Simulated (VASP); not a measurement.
# Electron bands of antimonene

Antimonene, a = 4.064 Å in the plane. The bands below were calculated in VASP with the PBE functional and spin–orbit coupling (a plane-wave cutoff of 350 eV and 9 × 9 × 1 k-points). Dots are the computed points. Zero is the top of the valence band.

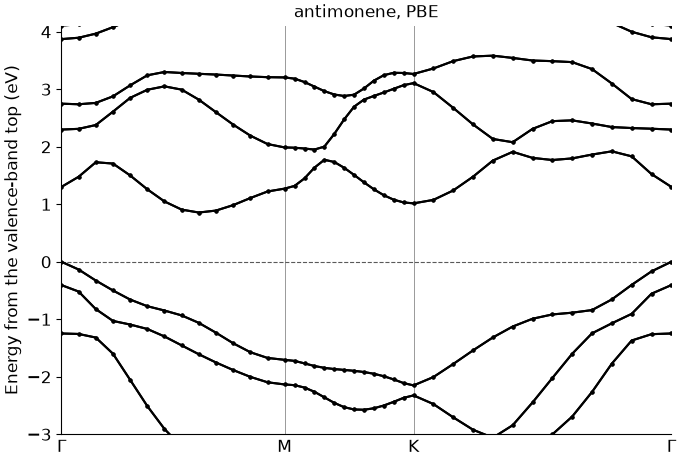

Along this path the valence-band top lies at Γ and the conduction-band bottom between M and Γ (about 38 % of the way from M). That makes an indirect gap of 0.86 eV. Vertical transitions start at 1.30 eV, at Γ. Gaps from PBE tend to fall short of measured ones, often by a third or more.

```
point  highest filled (eV)  lowest empty (eV)  difference (eV)
    Γ                 0.00               1.30             1.30
    M                −1.71               1.27             2.98
    K                −2.15               1.02             3.17
```

The run (VASP, SCF and bands, PBE+D3(BJ), spin-orbit, Sb, 2 atoms, k-mesh 9×9×1, cutoff 350 eV) took 41 s on 4 MPI ranks of Intel Xeon 6975P-C (Granite Rapids), shared host.
